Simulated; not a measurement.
## Electronic structure of BrGeH₃O₃···HF in real space

```xyz
10

Ge    0.2975    0.2869   -0.3785
F    -0.7361   -0.0695    2.7472
O     1.2630   -0.0672   -1.8243
H     1.7731   -0.8901   -1.6897
O    -1.0368    1.3543   -0.8555
H    -1.4235    1.0318   -1.6938
O    -0.1247   -1.2570    0.3722
H    -0.4500   -1.0784    1.2899
Br    1.4576    1.5995    1.2000
H    -0.0414    0.5648    2.5877
```

Computed with RKS PBE/def2-SVP.

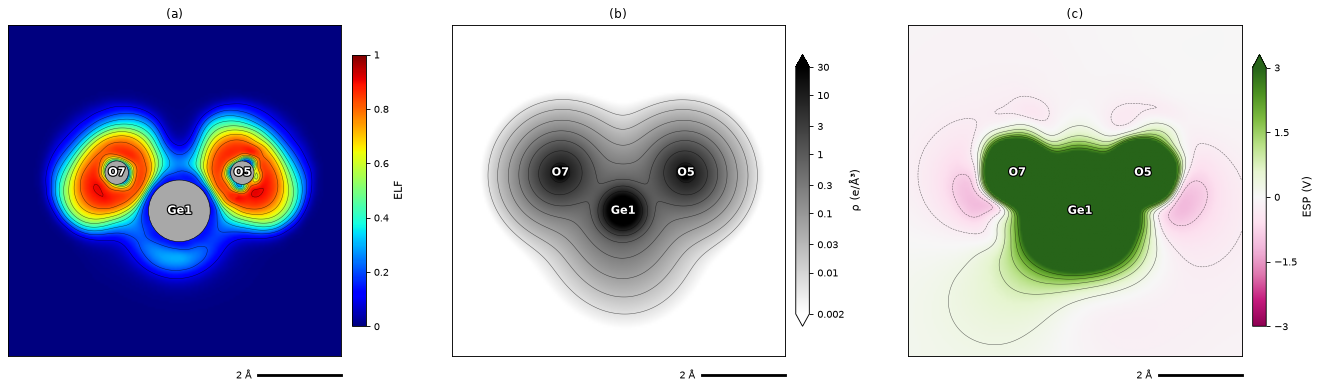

Figure 1. (a) ELF; (b) electron density; (c) molecular electrostatic potential on the plane of atoms O5, Ge1 and O7. Grey discs cover the atomic cores in the ELF map.

**Describe what can be read from this map.**

The plane passes through Ge and O nuclei. Ge–O (1.77 Å): the density is about 0.99 e/Å³ at the midpoint; the ELF peaks at about 0.85 in the valence shell of O, 0.6 Å from its nucleus, and is about 0.35 at the midpoint. The ELF also peaks beside O5 and O7, away from the bonds: lone-pair regions. Outside the dense part of the complex the potential is most negative (−1.1 V) near O5.

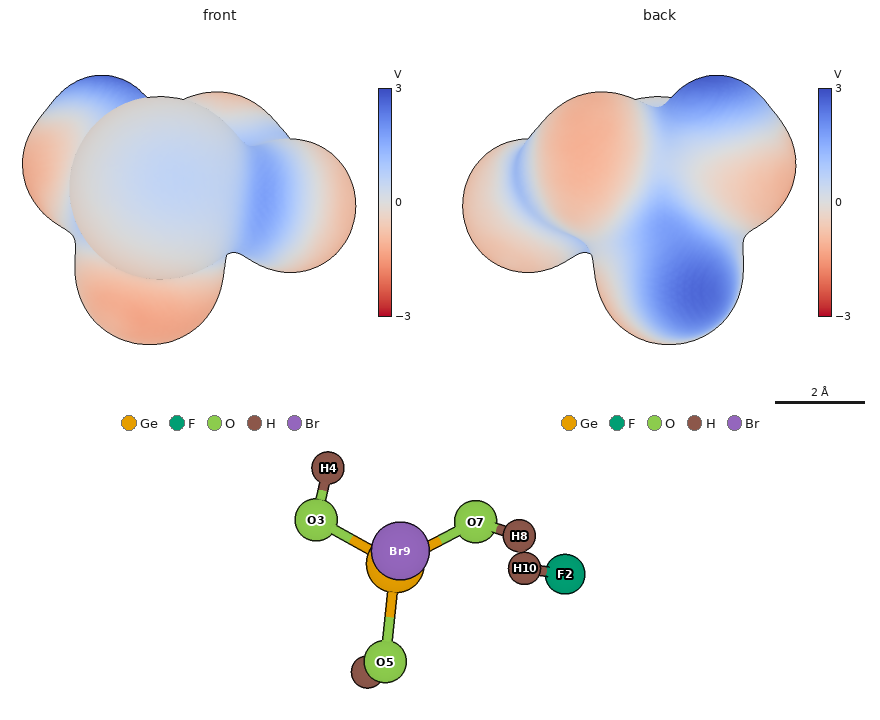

Figure 2. The molecular electrostatic potential painted on the density surface at 0.002 e/bohr³, seen from the front and from behind; red is negative and blue positive. The bare structure is drawn below in the same view.

**Where is the surface potential most negative and most positive?**

The most negative region (about −1.2 V) lies over O5, the most positive (about +2.6 V) over H4 and H6. Br9 shows a σ-hole: about +0.6 V at the tip opposite its bond, against about +0.2 V on its flanks. O5 is a likely acceptor of a hydrogen bond.

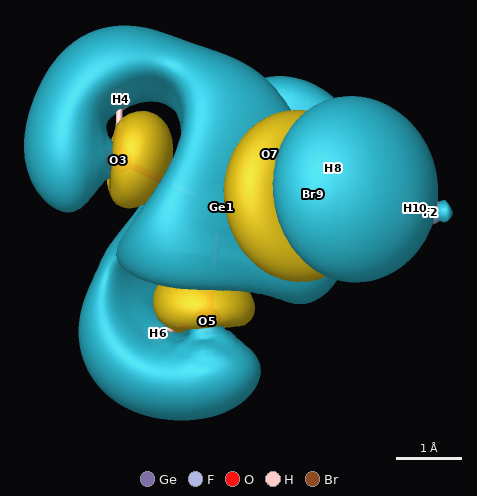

Figure 3. The LUMO at ±0.05 Å⁻³ᐟ² (yellow and cyan are the two phases), seen across its widest extent.

**What is the character of this orbital?**

Its weight (Hirshfeld) is mainly on Ge1 (about 30 %), Br9 (about 30 %), O7 (about 10 %), O3 (about 10 %) and O5 (about 10 %). Its energy is −2.07 eV.

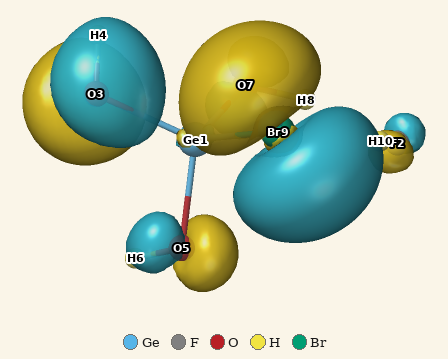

Figure 4. The HOMO−1 at ±0.08 Å⁻³ᐟ² (yellow and cyan are the two phases), seen across its widest extent.

**Where does this orbital lie, and at what energy?**

It lies mainly on Br9 (about 45 %) and O3 (about 35 %); largely a combination of lone pairs on Br9 and O3. Its energy is −7.56 eV.

Run time: the PBE/def2-SVP relaxation behind this (10 atoms in its input) needed 13 s of wall time on 4 threads of Intel Xeon 6975P-C (Granite Rapids), with a peak memory of 0.24 GiB. The command was `dft run input.yaml --threads 4 --pin off --max-ram 5120MiB --backend cpu --events-out ev --progress --plain --runs-dir out`. The host was shared, so the time is rough. The program was a development build.
